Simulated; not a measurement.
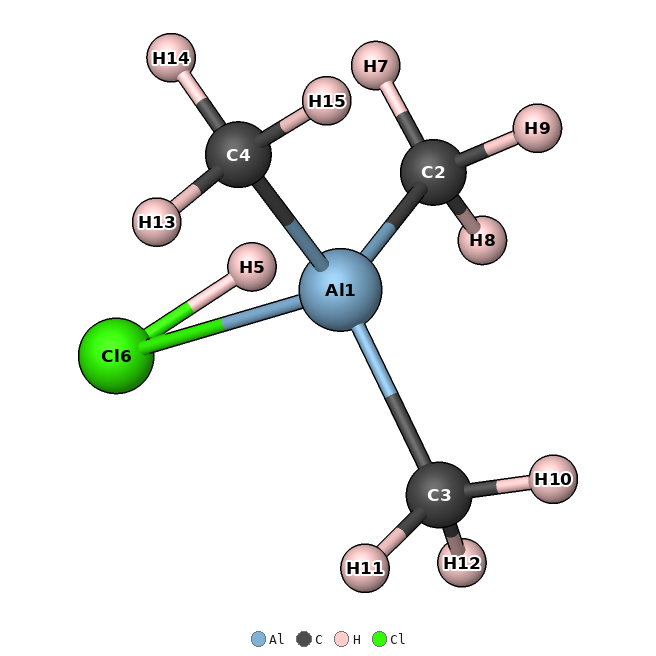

Sticks follow a distance rule. Harmonic vibrations computed with RKS PBE0-D4/def2-TZVP at a stationary point of the same level.

Minimum or transition state?

A first-order saddle point: one imaginary frequency, 350i cm⁻¹.

List the wavenumbers.

39 modes: 350i, 64, 80, 93, 102, 130, 162, 165, 228, 382, 492, 508, 593, 595, 620, 689, 703, 728, 809, 847, 1219, 1221, 1242, 1435, 1439, 1442, 1445, 1446, 1456, 1890, 2999, 3032, 3036, 3083, 3107, 3111, 3123, 3127, 3129 cm⁻¹.

Cost: the PBE0-D4/def2-TZVP vibrational analysis behind this (15 atoms in its input) took 2.8 min of wall time on 8 threads of Arm Neoverse V1. The host was shared, and the program was a development build.
